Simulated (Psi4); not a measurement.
# Single-point calculation, with input and output: SiH2F2

SiH2F2, computed with wB97X-D/def2-SVP, RKS (Psi4 1.11).

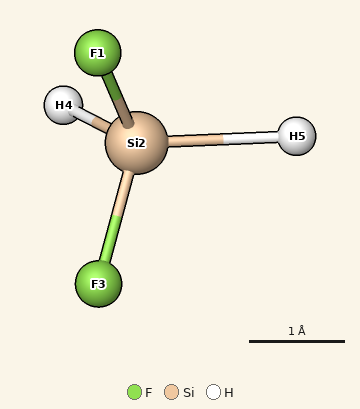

Fig. 1: The input geometry (ball-and-stick view, seen at a tilt; atoms are numbered from 1 in the order of the input). Bond lengths as drawn: F–Si 1.59 Å and H–Si 1.47 to 1.70 Å.

### Input file (calc.in)
```
memory 1600 MB

molecule geom {
  F
  Si 1 r2
  F 2 r3 1 a3
  H 2 r4 1 a4 3 d4
  H 2 r5 4 a5 1 d5

  r2 = 1.585591
  r3 = 1.5856
  a3 = 107.97573
  r4 = 1.474499
  a4 = 108.51585
  d4 = 117.43526
  r5 = 1.6957
  a5 = 114.61633
  d5 = -121.45526
  symmetry c1
}

set globals {
  basis     def2-SVP
  reference rks
}

energy_value, wavefunction = energy('wb97x-d', return_wfn=True)
```

Launched with:
```bash
psi4 -n 1 calc.in calc.out
```

### Log
```
Psi4 1.11 release

   => Loading Basis Set <=

    Name: DEF2-SVP
    Role: ORBITAL
    Keyword: BASIS

   => WB97X-D: Empirical Dispersion <=

    Chai and Head-Gordon Dispersion Correction

        s6 =       1.000000

         ---------------------------------------------------------
                                   SCF
                              RKS Reference
                        1 Threads,   1525 MiB Core
         ---------------------------------------------------------

  ==> Geometry <==

    Molecular point group: c1
    Full point group: C1

    Geometry (in Angstrom), charge = 0, multiplicity = 1:

       Center              X                  Y                   Z               Mass
    ------------   -----------------  -----------------  -----------------  -----------------
         F            0.002759411600     0.400908894649    -1.294186501951    18.998403162730
         SI           0.002759411600     0.400908894649     0.291404498049    27.976926534650
         F            0.002759411600    -1.107293732488     0.780743026573    18.998403162730
         H            1.243682525226     1.045111506151     0.759656697620     1.007825032230
         H           -1.424317732661     1.141761387596     0.829908813744     1.007825032230

  Running in c1 symmetry.

  Rotational constants: A =      0.78734  B =      0.25505  C =      0.20987 [cm^-1]
  Rotational constants: A =  23603.96249  B =   7646.06025  C =   6291.77528 [MHz]
  Nuclear repulsion =  117.813121923395457

  Charge       = 0
  Multiplicity = 1
  Electrons    = 34
  Nalpha       = 17
  Nbeta        = 17

  ==> Algorithm <==

  SCF Algorithm Type is DF.
  DIIS enabled.
  MOM disabled.
  Fractional occupation disabled.
  Guess Type is SAD.
  Energy threshold   = 1.00e-06
  Density threshold  = 1.00e-06
  Integral threshold = 1.00e-12

  ==> Primary Basis <==

  Basis Set: DEF2-SVP
    Blend: DEF2-SVP
    Number of shells: 26
    Number of basis functions: 56
    Number of Cartesian functions: 59
    Spherical Harmonics?: true
    Max angular momentum: 2

  ==> DFT Potential <==

   => LibXC <=

    Version 7.1.2

   => Composite Functional: WB97X-D <=

    wB97X-D Hyb-GGA Exchange-Correlation Functional

    Deriv               =              1
    GGA                 =           TRUE
    Meta                =          FALSE

    Exchange Hybrid     =           TRUE
    MP2 Hybrid          =          FALSE

   => Exchange-Correlation Functionals <=

    1.0000   wB97X-D range-separated functional

   => Exact (HF) Exchange <=

    0.7780            HF,LR [omega = 0.2000]
    0.2220               HF

   => LibXC Density Thresholds  <==

    XC_HYB_GGA_XC_WB97X_D:  1.00E-14

   => Molecular Quadrature <=

    Radial Scheme          =       TREUTLER
    Pruning Scheme         =           NONE
    Nuclear Scheme         =       TREUTLER

    Blocking Scheme        =         OCTREE
    BS radius alpha        =              1
    Pruning alpha          =              1
    Radial Points          =             75
    Spherical Points       =            302
    Total Points           =         109161
    Total Blocks           =            869
    Max Points             =            255
    Max Functions          =             55
    Weights Tolerance      =       1.00E-15

   => Loading Basis Set <=

    Name: (DEF2-SVP AUX)
    Role: JKFIT
    Keyword: DF_BASIS_SCF

  ==> Integral Setup <==

  DFHelper Memory: AOs need 0.024 GiB; user supplied 0.972 GiB.
  SCF_SUBTYPE=INCORE selected. In-core MEM_DF algorithm will be used.
  Using in-core AOs.

  ==> MemDFJK: Density-Fitted J/K Matrices <==

    J tasked:                   Yes
    K tasked:                   Yes
    wK tasked:                  Yes
    Omega:                2.000E-01
    Memory [MiB]:               995
    Algorithm:                 Core
    Schwarz Cutoff:           1E-12
    Mask sparsity (%):       0.4464
    Fitting Condition:        1E-10

   => Auxiliary Basis Set <=

  Basis Set: (DEF2-SVP AUX)
    Blend: DEF2-UNIVERSAL-JKFIT
    Number of shells: 100
    Number of basis functions: 318
    Number of Cartesian functions: 381
    Spherical Harmonics?: true
    Max angular momentum: 4

  Cached 100.0% of DFT collocation blocks in 0.146 [GiB].

  Minimum eigenvalue in the overlap matrix is 3.0441047730E-02.
  Reciprocal condition number of the overlap matrix is 8.3179232850E-03.
    Using symmetric orthogonalization.

  ==> Pre-Iterations <==

  SCF Guess: Superposition of Atomic Densities via on-the-fly atomic UHF (no occupation information).

   -------------------------
    Irrep   Nso     Nmo
   -------------------------
     A         56      56
   -------------------------
    Total      56      56
   -------------------------

  ==> Iterations <==

                           Total Energy        Delta E     RMS |[F,P]|

   @DF-RKS iter SAD:  -489.52677585923516   -4.89527e+02   0.00000e+00
   @DF-RKS iter   1:  -490.09262795926708   -5.65852e-01   8.37558e-03 DIIS/ADIIS
   @DF-RKS iter   2:  -490.07673790773072    1.58901e-02   9.68579e-03 DIIS/ADIIS
   @DF-RKS iter   3:  -490.16631796565974   -8.95801e-02   1.80862e-04 DIIS/ADIIS
   @DF-RKS iter   4:  -490.16641736111637   -9.93955e-05   3.58568e-05 DIIS
   @DF-RKS iter   5:  -490.16642257033089   -5.20921e-06   7.44071e-06 DIIS
   @DF-RKS iter   6:  -490.16642277167438   -2.01343e-07   1.76450e-06 DIIS
   @DF-RKS iter   7:  -490.16642278063546   -8.96108e-09   2.26525e-07 DIIS
  Energy and wave function converged.

  ==> Post-Iterations <==

   Electrons on quadrature grid:
      Ntotal   =   34.0001012530 ; deviation = 1.013e-04

    Orbital Energies [Eh]
    ---------------------

    Doubly Occupied:

       1A    -66.364480     2A    -24.821333     3A    -24.821248
       4A     -5.487832     5A     -3.838537     6A     -3.836314
       7A     -3.833433     8A     -1.297803     9A     -1.278113
      10A     -0.672403    11A     -0.592350    12A     -0.576641
      13A     -0.568509    14A     -0.531018    15A     -0.518722
      16A     -0.499221    17A     -0.418250

    Virtual:

      18A      0.104633    19A      0.107144    20A      0.128971
      21A      0.188264    22A      0.265855    23A      0.396012
      24A      0.502011    25A      0.504260    26A      0.536108
      27A      0.554247    28A      0.575092    29A      0.583190
      30A      0.823950    31A      0.898925    32A      0.936848
      33A      1.272522    34A      1.278315    35A      1.296502
      36A      1.350794    37A      1.359421    38A      1.372134
      39A      1.500206    40A      1.605118    41A      1.635133
      42A      1.663640    43A      1.786057    44A      1.851403
      45A      1.985374    46A      2.203308    47A      3.116425
      48A      3.128052    49A      3.139084    50A      3.139219
      51A      3.148762    52A      3.231297    53A      3.258097
      54A      3.350595    55A      3.578015    56A      3.676607

    Final Occupation by Irrep:
              A
    DOCC [    17 ]
    NA   [    17 ]
    NB   [    17 ]

  @DF-RKS Final Energy:  -490.16642278063546

   => Energetics <=

    Nuclear Repulsion Energy =            117.8131219233954567
    One-Electron Energy =                -915.1255690944443586
    Two-Electron Energy =                 337.6732052727580253
    DFT Exchange-Correlation Energy =     -30.5262181139878770
    Empirical Dispersion Energy =          -0.0009627683567267
    VV10 Nonlocal Energy =                  0.0000000000000000
    Total Energy =                       -490.1664227806354575

Computation Completed

Properties will be evaluated at   0.000000,   0.000000,   0.000000 [a0]

Properties computed using the SCF density matrix

 Multipole Moments:

 ------------------------------------------------------------------------------------
     Multipole            Electronic (a.u.)      Nuclear  (a.u.)        Total (a.u.)
 ------------------------------------------------------------------------------------

 L = 1.  Multiply by 2.5417464519 to convert [e a0] to [Debye]
 Dipole X            :          0.2915237           -0.1744860            0.1170376
 Dipole Y            :         -2.2991418            2.7252381            0.4260963
 Dipole Z            :         -1.6711837            1.9808812            0.3096976
 Magnitude           :                                                    0.5396002

 ------------------------------------------------------------------------------------

	total time  =          5 seconds =       0.08 minutes

    Psi4 run time: 0:00:05.25
```

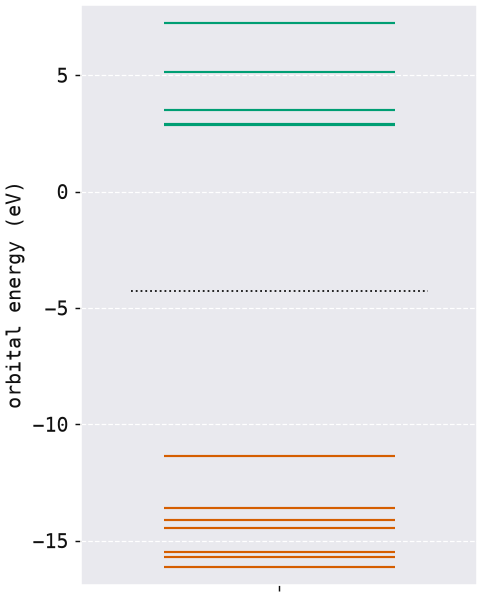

Fig. 2: Orbital energies near the frontier; the dotted line parts filled from empty levels, and levels within 0.02 eV of each other stand side by side. Highest filled −11.38 eV, lowest empty 2.85 eV, 14.23 eV apart.

### Results in brief

```csv
quantity,value
outcome,converged
total energy,−490.166423 hartree
dispersion energy,−0.000963 hartree
basis functions,56
HOMO,−11.38 eV
LUMO,2.85 eV
dipole moment,1.37 D
hardware,"1 thread of AMD EPYC 7571, 32 GiB of memory available, shared host"
wall time,7.5 s
peak memory,0.37 GiB
```
